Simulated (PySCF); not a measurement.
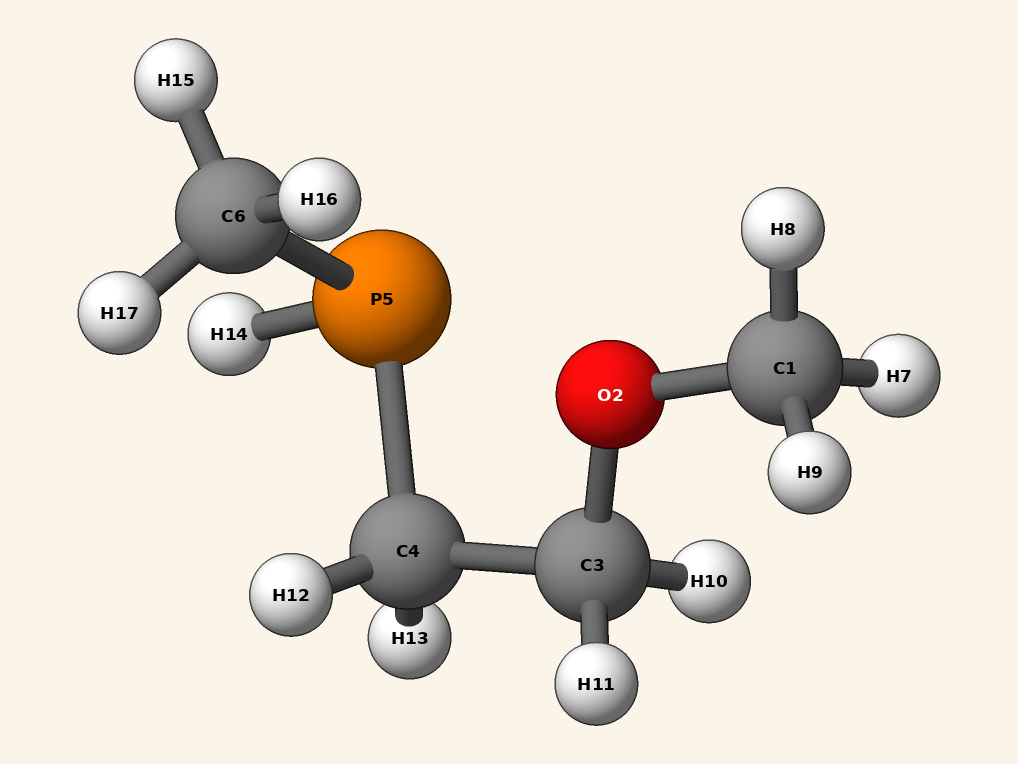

The computed structure is the end point of a GFN2-xTB optimisation. No frequency run is at hand to confirm it as a minimum. Properties computed with GIAO PBE0/pcSseg-1 NMR shielding, non-relativistic, gas phase (PySCF 2.14.0). Principal shieldings σ11 ≤ σ22 ≤ σ33, span Ω = σ33 − σ11, skew κ = 3(σiso − σ22)/Ω.

Give the shielding tensors of the P atoms.

| atom | σ11 | σ22 | σ33 | σiso | Ω | κ |
| --- | --- | --- | --- | --- | --- | --- |
| P5 | 386.5 | 456.1 | 496.4 | 446.3 | 109.9 | −0.27 |

Shieldings and span in ppm.

The geometry is semi-empirical. Around P such bond lengths and angles can be off by a tenth of an ångström or more and by several degrees, and values that hang on the shape move with them.

The PBE0/pcSseg-1 NMR shielding run behind this (17 atoms in its input) took 70 s of wall time on one thread (processor not recorded).
